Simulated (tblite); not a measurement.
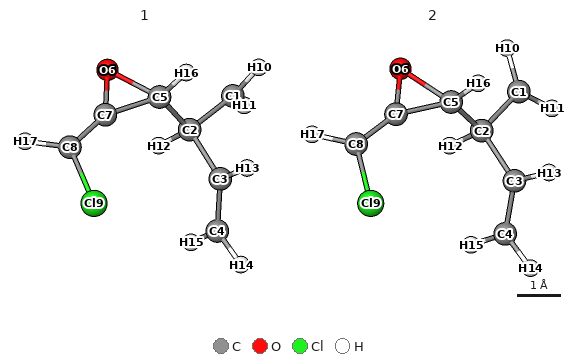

Two geometries of C7H8ClO (multiplicity 2), drawn at one scale. One is the start of a relaxation, the other its converged end. The picture is a ball-and-stick view, seen at a tilt.

These are results of GFN2-xTB geometry optimisation, gas phase (tblite 0.8.0), not measurements. 

**Which geometry has the lower energy?**

Structure 1 is the relaxed one. Over 156 geometry steps the energy falls by 0.249 eV. The largest move after the best rigid fit is that of H10, 1.24 Å. By element the largest moves are H 1.24 Å, Cl 0.28 Å, C 0.20 Å, O 0.14 Å. Among the contacts that change: C5–O6 1.499 → 1.437 Å, C5–C7 1.388 → 1.438 Å, C1–H11 1.096 → 1.071 Å, O6–C7 1.323 → 1.345 Å. Among the angles between lasting bonds that change: C5–C7–O6 67.1° → 62.1°, C1–C2–H12 106.1° → 110.8°, C1–C2–C3 110.5° → 106.1°.

Timing: the GFN2-xTB geometry optimisation behind this (17 atoms in its input) took 1.2 s (wall time) on one thread of Arm Neoverse V1, with a peak memory of 0.18 GiB. The host was shared with other jobs, which can slow a run.
